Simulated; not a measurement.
# Metal on semiconductor: SiC/GaN/TiC, part 3 of 4

Is SiC/GaN/TiC a contact for electrons or for holes? The semiconductor is SiC zinc blende(111), undoped, with its far face capped by hydrogen, and the metal is TiC rock salt(111), with GaN wurtzite(0001) between them (whole bilayers). After relaxation the nearest pair at the metal is Ti–Ga at 2.92 Å, at a slant. The common net has a side of 3.097 Å, which strains the semiconductor by +0.0 %, the layer between by -3.8 % and the metal by +1.1 %, against typed lattice constants near PBE's. The first steps treat the bulk crystals alone.

PBE DFT, plane waves, PAW files (the session's first sound run).

So far. Step 4 (Relaxation): The largest force component on a free atom ends at 0.015 eV/Å. At one or more of this run's solves the program warned of density in the dipole ramp over its bound, where dipole, forces and levels can be off.

### Step 5. The contact's transmission, atomic planes in the barrier 8, gap between the electrodes 12.96 Å

This step: PBE DFT, plane waves, PAW files; ballistic transmission by layer matching between semi-infinite leads.

System of this step: SiC/GaN/TiC. The cell holds 49 atoms: 20 C, 10 Si, 4 N, 4 Ga, 10 Ti and 1 H. Cell: a = 3.097 Å, b = 3.097 Å, c = 88.889 Å, α = 90.0°, β = 90.0°, γ = 120.0°. Regions: left electrode, 20 atoms (10 C and 10 Si); barrier, 8 atoms (4 N and 4 Ga); right electrode, 20 atoms (10 Ti and 10 C). Vacuum lies along c.

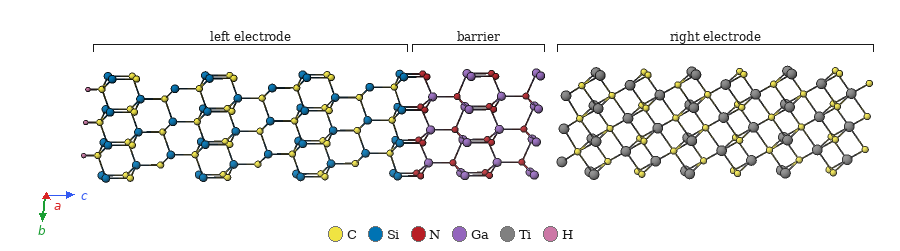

The cell of this step (carbon yellow, silicon blue, nitrogen red, gallium purple, titanium grey, hydrogen pink). Bonds to atoms that aren't drawn are left out. 1×3×1 cells are drawn. Some periodic images of atoms are drawn too.

The semiconductor is one lead and the metal the other. The lead's open channels mark its band edges against the Fermi level.

input.yaml

```yaml
crystal:
  lattice:
    - [3.097, 0.0, 0.0]
    - [-1.5485, 2.6820806755, 0.0]
    - [0.0, 0.0, 88.8891959858]
  atoms:
    - { symbol: C, position: [0.66666667, 0.33333333, 0.1698744131] }
    - { symbol: Si, position: [0.0, 0.0, 0.1769856186] }
    - { symbol: C, position: [0.0, 0.0, 0.1983218797] }
    - { symbol: Si, position: [0.33333333, 0.66666667, 0.2054330851] }
    - { symbol: C, position: [0.33333333, 0.66666667, 0.2267693462] }
    - { symbol: Si, position: [0.66666667, 0.33333333, 0.2338805517] }
    - { symbol: C, position: [0.66666667, 0.33333333, 0.2552168128] }
    - { symbol: Si, position: [0.0, 0.0, 0.2623280183] }
    - { symbol: C, position: [0.0, 0.0, 0.2836642794] }
    - { symbol: Si, position: [0.33333333, 0.66666667, 0.2907754848] }
    - { symbol: C, position: [0.33333333, 0.66666667, 0.3121117459] }
    - { symbol: Si, position: [0.66666667, 0.33333333, 0.3192229514] }
    - { symbol: C, position: [0.66666667, 0.33333333, 0.3405592125] }
    - { symbol: Si, position: [0.0, 0.0, 0.347670418] }
    - { symbol: C, position: [0.0, 0.0, 0.3690066791] }
    - { symbol: Si, position: [0.33333333, 0.66666667, 0.3761178845] }
    - { symbol: C, position: [0.33333333, 0.66666667, 0.3974541456] }
    - { symbol: Si, position: [0.66666667, 0.33333333, 0.4045653511] }
    - { symbol: C, position: [0.66666667, 0.33333333, 0.4260875906] }
    - { symbol: Si, position: [0.0, 0.0, 0.4327306631] }
    - { symbol: "N", position: [0.0, 0.0, 0.4528957729] }
    - { symbol: Ga, position: [0.33333333, 0.66666667, 0.4615849187] }
    - { symbol: "N", position: [0.33333333, 0.66666667, 0.4830518482] }
    - { symbol: Ga, position: [0.0, 0.0, 0.4916757505] }
    - { symbol: "N", position: [0.0, 0.0, 0.5131853789] }
    - { symbol: Ga, position: [0.33333333, 0.66666667, 0.5217896002] }
    - { symbol: "N", position: [0.33333333, 0.66666667, 0.5433119669] }
    - { symbol: Ga, position: [0.0, 0.0, 0.5524889319] }
    - { symbol: Ti, position: [0.33333333, 0.66666667, 0.5784807767] }
    - { symbol: C, position: [0.66666667, 0.33333333, 0.5904762293] }
    - { symbol: Ti, position: [0.0, 0.0, 0.604768356] }
    - { symbol: C, position: [0.33333333, 0.66666667, 0.6187526024] }
    - { symbol: Ti, position: [0.66666667, 0.33333333, 0.6327368488] }
    - { symbol: C, position: [0.0, 0.0, 0.6467210951] }
    - { symbol: Ti, position: [0.33333333, 0.66666667, 0.6607053415] }
    - { symbol: C, position: [0.66666667, 0.33333333, 0.6746895878] }
    - { symbol: Ti, position: [0.0, 0.0, 0.6886738342] }
    - { symbol: C, position: [0.33333333, 0.66666667, 0.7026580806] }
    - { symbol: Ti, position: [0.66666667, 0.33333333, 0.7166423269] }
    - { symbol: C, position: [0.0, 0.0, 0.7306265733] }
    - { symbol: Ti, position: [0.33333333, 0.66666667, 0.7446108196] }
    - { symbol: C, position: [0.66666667, 0.33333333, 0.758595066] }
    - { symbol: Ti, position: [0.0, 0.0, 0.7725793123] }
    - { symbol: C, position: [0.33333333, 0.66666667, 0.7865635587] }
    - { symbol: Ti, position: [0.66666667, 0.33333333, 0.8005478051] }
    - { symbol: C, position: [0.0, 0.0, 0.8145320514] }
    - { symbol: Ti, position: [0.33333333, 0.66666667, 0.8285162978] }
    - { symbol: C, position: [0.66666667, 0.33333333, 0.8425005441] }
    - { symbol: H, position: [0.66666667, 0.33333333, 0.1574994559] }
kpoints:
  mp_grid: { grid: [12, 12, 1] }
scf:
  occupations: { method: fermi_dirac, width: 0.1 }
  max_iter: 150
hamiltonian:
  xc: pbe
efield:
  axis: 3
  dipole_correction: true
output:
  transmission:
    kmesh: [18, 18]
    e_range: [-2.5, 2.5]
    de: 0.05
    leads: [[8, 10], [38, 40]]
  dos: { projected: true, e_range: [-6, 5], de: 0.05 }
  write_potential: true
  write_density: true
  volumetric_format: npy
```

The run is started by

```
dft run input.yaml --threads 4 --pin off --max-ram 12288MiB --backend cpu --events-out ev --progress --plain --runs-dir out
```

Numbers of over 12 decimals in the logs are rounded to 6 here.

Output:

```text
[...]
Crystal: 49 atoms, lattice volume = 738.350 Å³
Basis set: ecut = 420 eV, 14337 PW (Γ)
Bands: 206, of which v1, the nominal top of the filled ones, is band 157 counted from 1 (156 counted from 0)
Symmetry: 6 space group operations
[...]
k-points: 19 of 144 (time reversal used)
[...]
SCF iter   1: F=—  HF=-53077.384560 eV  |F-HF|=—  |Δ(HF+E_count)|=         —  Δρ=6.73e-3  dr2=4.35e1  ethr=1.77e-3  p=-0.142 e·Å  D=-3.48e-2 V/Å  ΔV_dip=3.09 eV  dr2_dipole=3.73e1  V_vac-E_F(+/−)=6.71/3.62 eV  ⟨swp⟩=8.3  Hψ=19122  notcnv=0  defer=170
[...]
SCF iter  28: F=-53077.005999 eV  HF=-53077.005999 eV  |F-HF|=2.47e-8  |Δ(HF+E_count)|=   2.04e-8  Δρ=8.06e-7  dr2=2.73e-8  ethr=3.19e-11  p=-0.176 e·Å  D=-4.32e-2 V/Å  ΔV_dip=3.84 eV  dr2_dipole=8.58e-10  V_vac-E_F(+/−)=6.70/2.86 eV  ⟨swp⟩=23.8  Hψ=19785  notcnv=0
SCF 1 converged in 28 iterations: F = -53077.005999 eV  dr2 = 2.73e-8
[...]
transmission: 246 of 2442 steps passed
transmission: 490 of 2442 steps passed
[...]
transmission: 2442 of 2442 steps passed
WARN: The output density's exchange-correlation potential varies sharply where the density is thin. Do not read a vacuum level from v_tot or v_xc, or from such a field of the output density. On a cell that repeats whose density bears no net charge and no dipole along the vacuum's axis use v_es (v_loc + v_h of the components); under efield.dipole_correction with no amplitude use v_es + v_field, which holds any externa [...]
SCF converged after 28 iterations
Free energy (F): -53077.005999 eV
[...]
Internal energy: -53076.760495 eV  (E = F + TS)
E sigma→0 (E₀):  -53076.883247 eV
Entropy (-TS):   -0.245504 eV (-5.010 meV/atom)
Fermi energy:    7.120983 eV
Dipole field:    D = -0.043193 V/Å  (p = -0.176243 e·Å, saw-weighted, corrected)
Work function:   Φ+ = 6.7044 eV   Φ− = 2.8650 eV
[...]
--- Band table (eV; the first three rows and the last of 19) ---
  k-point 0: bands = [... 153 lower, 7.4627, 7.7178, 7.7178, 7.7404, 7.8210, 8.0345, 8.0345, 8.1561, ... 45 higher]
  k-point 1: bands = [... 153 lower, 7.1972, 7.2062, 7.5701, 7.5930, 7.7690, 7.8531, 7.9272, 8.0592, ... 45 higher]
  k-point 2: bands = [... 153 lower, 6.6738, 6.7516, 7.1045, 7.3345, 7.4005, 7.7407, 7.9154, 8.1115, ... 45 higher]
  k-point 18: bands = [... 153 lower, 5.1106, 5.7150, 6.3857, 6.9042, 7.2321, 8.7409, 9.0621, 9.0944, ... 45 higher]
--- Transmission ---
  basis      : 73 plane waves across, 66 finite elements along
  points     : 37, standing for a mesh of 18 x 18
  energies   : 101 from -2.500000 to 2.500000 eV about the Fermi level, 0.050000 eV apart; the leads are filled to 0.000000 eV, and channels, transmission and decay are at 0.000000 eV
  crystal 0  : C1Si1, at the sites [8, 10], period 2.5287 Å, over 22.76 Å; its Hamiltonian steps by up to 48.8 meV: too much for a lead, lay more layers or, if its atoms are ordered, name the step of that order
    offset         : up to 0.0000 Å between an atom of the period and one for which it stands
    channels       : 9.259259e-3 a spin
    conductance    : none, the energies end too early or step too widely for 300 K: set another output.transmission.e_range or a lower de, or, where they end at an eighth of basis.ecutwfc, a higher one
    slowest decay  : 0.0927 /Å at (0.4444, 0.0000)
  crystal 1  : Ti1C1, at the sites [38, 40], period 2.4861 Å, over 22.37 Å; its Hamiltonian steps by up to 22.4 meV
[...]
channels       : 4.351852e-1 a spin
[...]
slowest decay  : 0.0651 /Å at (0.5000, 0.0000)
  junction   : crystal 0 to crystal 1, 26.48 to 63.61 Å
    transmission   : 0.000000e0 a spin
[...]
```

The job ended after 8.4 min (4 threads of Arm Neoverse V1, shared host; peak memory 5.1 GiB).

In the SCF lines HF is the Harris–Foulkes energy and dr2 the Hartree energy of the density residual, in eV; the loop may stop once dr2 is under the threshold and the program's other checks hold. Hψ counts applications of the Hamiltonian.

This step gave:

| Quantity | Value |
| --- | --- |
| free energy | -53077.0060 eV |
| Fermi energy | 7.121 eV |
| level to which the leads are filled | 0 eV from the Fermi level |
| transmission at the Fermi level (a spin, zone mean) | 0 |
| channels of the lower lead | 0.009259 |
| channels of the upper lead | 0.4352 |
| potential step in the lower lead | 48.8 meV |
| potential step in the upper lead | 22.4 meV |
| work function, upper face | 6.704 eV |
| work function, lower face | 2.865 eV |
| dipole moment | -0.1762 e·Å |
| dipole field | -0.04319 V/Å |

One spin. Table of transmission, zone mean by energy, zero at the Fermi level:

```
energy (eV)  transmission, zone mean
    -2.5000                  0.00495
    -2.2500                   0.0129
    -2.0000                   8.7e-4
    -1.7500                   4.8e-4
    -1.5000                   4.5e-4
    -1.2500                        0
    -1.0000                        0
    -0.7500                        0
    -0.5000                        0
    -0.2500                        0
     0.0000                        0
     0.2500                   6.4e-6
     0.5000                   4.4e-5
     0.7500                   2.0e-4
     1.0000                  0.00214
     1.2500                   0.0166
     1.3000                   0.0221
     1.5000                  0.00419
     1.7500                  0.00495
     2.0000                  0.00590
     2.1000                   0.0453
     2.2500                   0.0309
     2.3500                    0.107
     2.5000                   0.0656
```

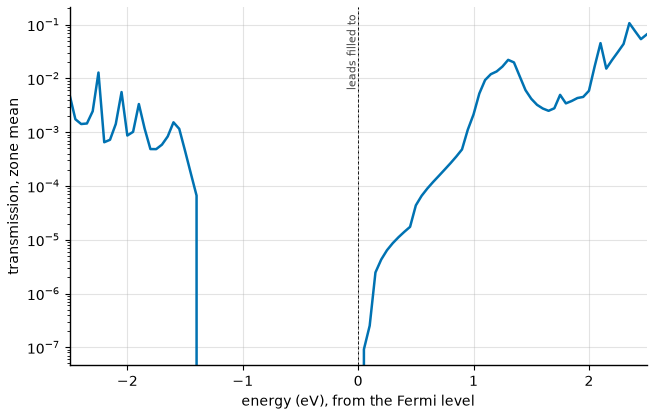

Transmission, zone mean, plotted against energy.

One spin. The open channels, zone mean by energy, zero at the Fermi level:

```
energy (eV)  lower lead  upper lead
    -2.5000        1.17        1.73
    -2.2500       0.769        2.14
    -2.0000       0.583        1.90
    -1.7500       0.306        1.73
    -1.5000       0.157        1.43
    -1.2500           0        1.22
    -1.0000           0       0.981
    -0.7500           0       0.796
    -0.5000           0       0.630
    -0.2500           0       0.352
     0.0000     0.00926       0.435
     0.2500      0.0648       0.407
     0.5000       0.120       0.630
     0.7500       0.176       0.864
     1.0000       0.213       0.910
     1.2500       0.306        1.08
     1.5000       0.361        1.23
     1.7500       0.472        1.30
     2.0000       0.602        1.38
     2.2500       0.639        1.60
     2.5000       0.806        1.78
```

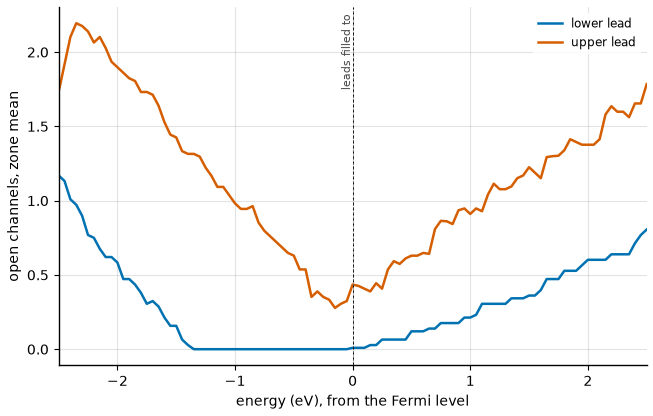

Open channels, zone mean, plotted against energy.

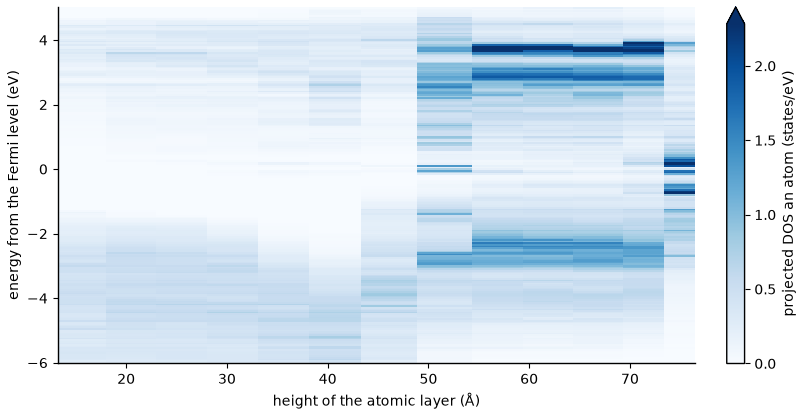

Projected DOS an atom over height of the atomic layer and energy from the Fermi level. Layers: H C Si C Si C Si C Si C Si C Si C Si C Si C Si C Si N Ga N Ga N Ga N Ga Ti C Ti C Ti C Ti C Ti C Ti C Ti C Ti C Ti C Ti C; projections on atoms miss part of the total, and the computed bands can run out at the top of the range; a column is the mean of 4 neighbouring layers, the last of those left over.

The semiconductor's channels close between -1.40 and +0.00 eV. In the worse lead the potential repeats within 49 meV, which the program flags as too much for a lead, so a field runs through the lead, as a polar stacking gives, or the lead is short.

(Continued in part 4 of 4.)

[Logs are printed without paths, hosts, clocks, repeated set-up lines and the standing remarks that a program may print on its own settings, such as how far it seeks lower states.]

[Hosts, paths, dates, database ids (printed as entryN), source tags and the programs' standing remarks are cut or masked in the printed files.]
